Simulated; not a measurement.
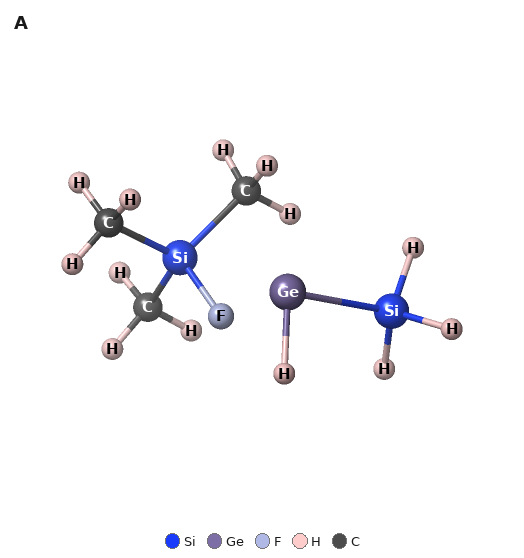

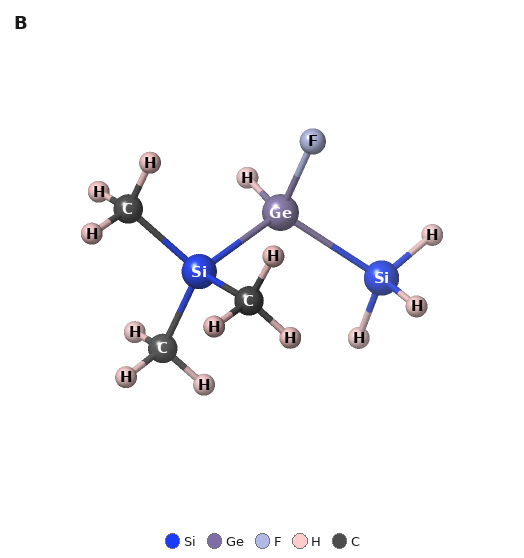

2 stationary structures of one formula. Geometries: PBE0-D4/def2-TZVP. Electronic energies: PBE0-D4/def2-TZVP, without zero-point energy. No frequency run is at hand to confirm each as a minimum. Each is one conformer, not always the lowest.

Question: Rank them by energy, lowest first.

Answer: B is lowest; A lies 53.1 kJ/mol above it.

Of two timed runs behind this (PBE0-D4/def2-TZVP), the shorter took 2.2 min of wall time and the longer 2.5 min, on one NVIDIA H100 GPU, with 4 threads (processor not recorded). Some shared GPUs; development build.
